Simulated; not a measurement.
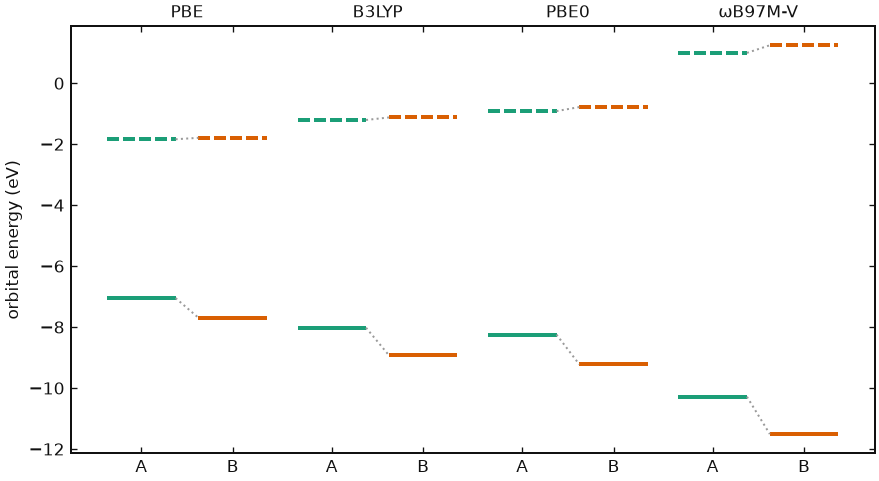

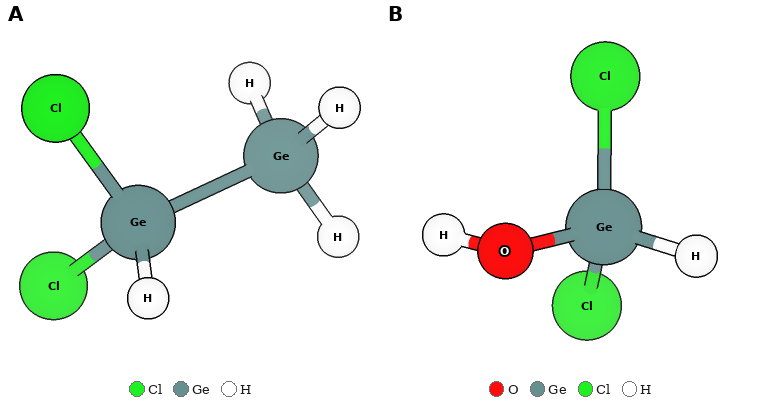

One change: A, Ge₂H₄Cl₂ (SMILES [Cl][GeH]([Cl])[GeH3]), becomes B, GeH₂OCl₂ (SMILES [OH][GeH]([Cl])[Cl]). GeH₃ on Ge is replaced by OH. HOMO (solid) and LUMO (dashed) computed in def2-TZVPP at PBE0-D4/def2-TZVP geometries, both minima by their frequencies, gas phase. Empty levels above zero depend strongly on the basis.

> What does the change do to HOMO and LUMO?

PBE: the HOMO falls by 0.65 eV, the LUMO rises by 0.05 eV, and the separation goes from 5.21 to 5.90 eV. B3LYP: the HOMO falls by 0.90 eV, the LUMO rises by 0.08 eV, and the separation goes from 6.82 to 7.80 eV. PBE0: the HOMO falls by 0.98 eV, the LUMO rises by 0.13 eV, and the separation goes from 7.33 to 8.44 eV. ωB97M-V: the HOMO falls by 1.22 eV, the LUMO rises by 0.25 eV, and the separation goes from 11.28 to 12.75 eV.

> Do the functionals agree on the effect?

They agree on the direction for both levels; the HOMO shift lies between −1.22 and −0.65 eV and the LUMO shift between 0.05 and 0.25 eV, while the separations themselves differ by up to 6.9 eV between functionals.
